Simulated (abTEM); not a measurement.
# Electron beams through Si along [100]

Si (space group P6₃/mmc, No. 194); a = 3.857 Å and c = 6.369 Å. A parallel beam of 200 keV electrons enters along [100]; the intensities behind ever thicker crystals come from a multislice simulation (abTEM), averaged over 3 snapshots of vibrating atoms. Each diffracted beam stands for itself alone; its equivalents by symmetry are as strong.

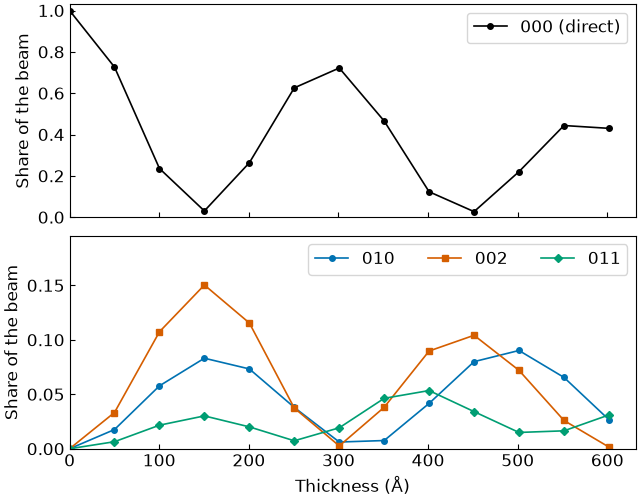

The direct beam falls to 3 % near 150 Å and is back at 72 % near 301 Å. This swing comes from repeated scattering: what leaves the direct beam returns to it further down. The strongest diffracted beam, 002, reaches 15.0 % at 150 Å. The potential includes the change by bonding. With free atoms instead, the largest difference among the thicknesses shown is on 000 at 501 Å: 29.3 instead of 22.0 %. This is not the usual form of Si, which has the space group Fd3̄m.

Cost of the run (abTEM, diffraction pattern, Si): 86 s of wall time on 1 thread of Arm Neoverse V2, shared host.
